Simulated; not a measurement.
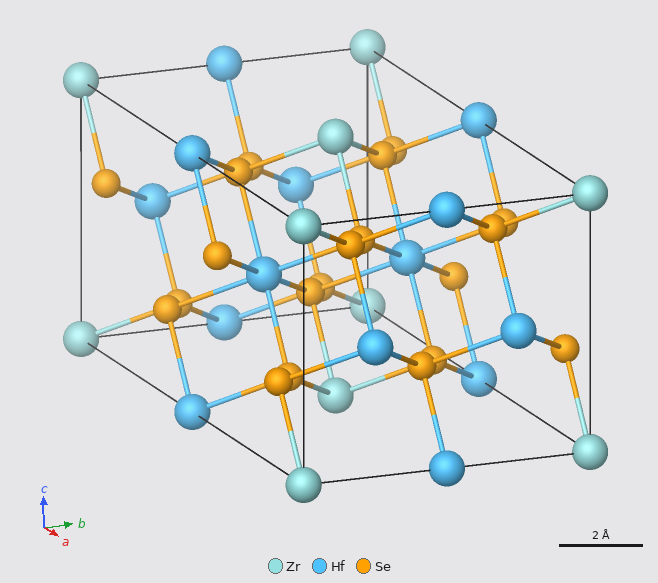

An orthographic ball-and-stick view of the structure, slightly off an axis. Atoms at the boundary of the conventional unit cell (the box) are drawn once for each face, edge or corner they touch.

Hf₃ZrSe₈, space group C2/m (No. 12), a = 14.016 Å, b = 7.559 Å, c = 6.545 Å, α = 90.00°, β = 90.05°, γ = 90.00°. Starting structure: a structure type filled with these elements by a generator (whether the compound takes this form wasn't checked). Earlier steps of the study, as a rule a relaxation of our own, may have changed the cell and positions, so they can lie some per cent off the listed ones. The program was used for an electronic-structure calculation on it.

This one geometry was computed with an electronic-structure code (DFT, plane waves, PAW) at three levels of theory: PBE, PBEsol and r2SCAN.

Which level gives the highest pressure at this volume, and what does that say about its equilibrium volume?

Answer. Highest: PBE (0.0 GPa), which points to the largest equilibrium volume. Lowest, with the smallest volume: PBEsol (-2.7 GPa). Levels within 0.5 GPa of each other can't be told apart.

How does the band gap change with the level of theory?

Answer. PBEsol: a gap of 0.43 eV, indirect; PBE: a gap of 0.50 eV, indirect; r2SCAN: a gap of 0.82 eV, indirect.

Collect the results in a table.

Answer.
| level | cutoff (eV) | k-mesh of the run's cell | gap (eV) | pressure (GPa) |
| --- | --- | --- | --- | --- |
| PBE | 420 | 6×6×6 | 0.50 | 0.0 |
| PBEsol | 420 | 6×6×6 | 0.43 | -2.7 |
| r2SCAN | 500 | 6×6×6 | 0.82 | -1.0 |

Gaps are taken on the k-mesh, the band path or extra points of each run.

Wall times with 12 atoms in the input: PBEsol single point, 6.5 min; PBE single point, 7.7 min; r2SCAN single point, 13 min. They ran on 4 threads of Intel Xeon at 2.5 GHz (Skylake/Cascade Lake). Launch command: `dft run input.yaml --threads 4 --pin off --max-ram 8192MiB --backend cpu --events-out ev --progress --plain --runs-dir out`. Each time covers all that its run computed. The hosts were shared with other jobs. The program was a development build.
